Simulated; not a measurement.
F3H3OSTi

The calculation's input:

```
crystal:
  periodic: [false, false, false]
  atoms:
    - { symbol: Ti, position_ang: [0.193154, -0.600511, -0.346369] }
    - { symbol: O, position_ang: [0.499873, 0.299218, 2.607995] }
    - { symbol: H, position_ang: [-0.435066, 0.538906, 2.594345] }
    - { symbol: F, position_ang: [1.402222, 0.592081, -0.609665] }
    - { symbol: F, position_ang: [-1.285063, 0.050871, 0.29163] }
    - { symbol: F, position_ang: [-0.229177, -1.305769, -1.857107] }
    - { symbol: S, position_ang: [0.99437, -2.41855, 0.950875] }
    - { symbol: H, position_ang: [0.242001, -3.305292, 0.257902] }
    - { symbol: H, position_ang: [0.467585, -0.665052, 2.799195] }
basis:
  gaussian: { orbitals: def2-SVP }
hamiltonian:
  xc: pbe0
  dispersion: d4
relax:
  f_tol: 0.03
  max_steps: 50
output:
  orbitals: {}
```

Launched as:

```sh
dft run input.yaml --threads 4 --pin off --max-ram 5120MiB --backend cpu --events-out ev --progress --plain --runs-dir out
```

The fields are those of the run's last geometry, not of the input's.

Theory: RKS PBE0-D4/def2-SVP.

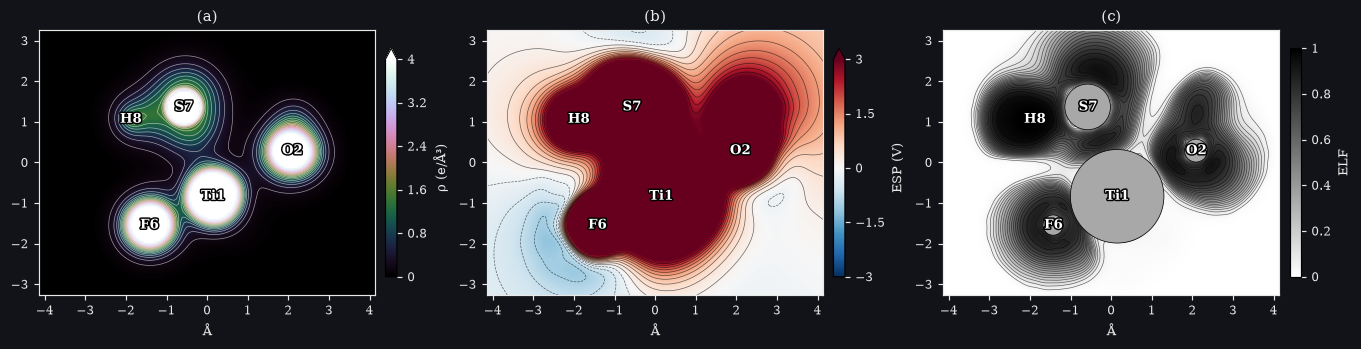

Figure 1. (a) electron density; (b) electrostatic potential; (c) ELF on the plane of atoms O2, Ti1 and S7. Grey discs cover the atomic cores in the ELF map.

> Read the bonding off the picture.

- Atoms in the plane: Ti, O, F, S and H.
- Ti–F (1.73 Å): ρ is about 1.1 e/Å³ halfway; the ELF peaks at about 0.85 in the valence shell of F, 0.5 Å from its nucleus, and drops to about 0.25 between the two atoms.
- Ti–O (2.24 Å): ρ is about 0.31 e/Å³ halfway; the ELF peaks at about 0.95 in the valence shell of O, 0.6 Å from its nucleus, and is about 0.10 at the midpoint.
- Ti–S (2.32 Å): the density is about 0.59 e/Å³ at the midpoint; the ELF peaks at about 0.90 in the valence shell of S, 0.9 Å from its nucleus, and is about 0.60 at the midpoint.
- S–H (1.35 Å): ρ at the midpoint is about 1.4 e/Å³; the ELF climbs to about 1 towards the hydrogen, as it does in any bond to H.
- In this plane, outside the dense part of the molecule, the potential is most negative (−1.2 V) near F6.

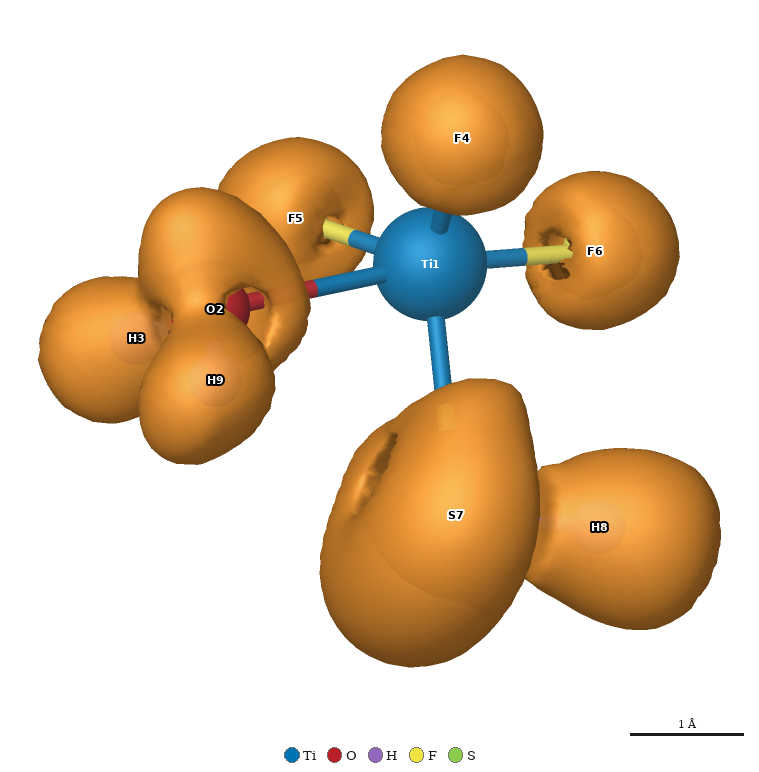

Figure 2. Isosurface of the ELF at 0.8 (orange), seen at a tilt. Only the valence region is drawn (cores and ρ < 0.01 e/Å³ removed).

> Describe the localisation domains.

The surface consists of one region around a hydrogen nucleus, three regions wrapped around F (the valence shell of each), one region wrapped around S (its valence shell) and one joined region spread over several atoms (H, O), in which their bonds and any lone pairs are merged.

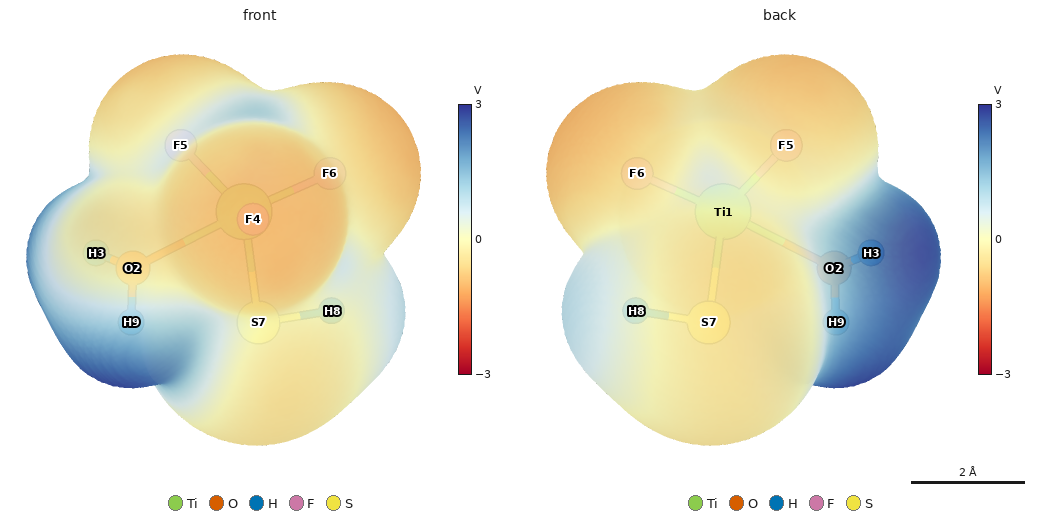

Figure 3. The electrostatic potential painted on the density surface at 0.001 e/bohr³, seen from the front and from behind; the colour scale runs from red (negative) to blue (positive).

> Which sites attract a positive test charge, and which a negative one?

A positive charge is drawn to the negative regions and a negative charge to the positive ones. The most negative region (about −1.0 V) lies over F4 and F6, the most positive (about +2.8 V) over H3 and H9.

Run time: the PBE0-D4/def2-SVP relaxation behind this (9 atoms in its input) took 17 s (wall time) on 4 threads of AMD EPYC 9R45 (Zen 5), with a peak memory of 0.35 GiB. The host was shared with other jobs. The program was a development build.
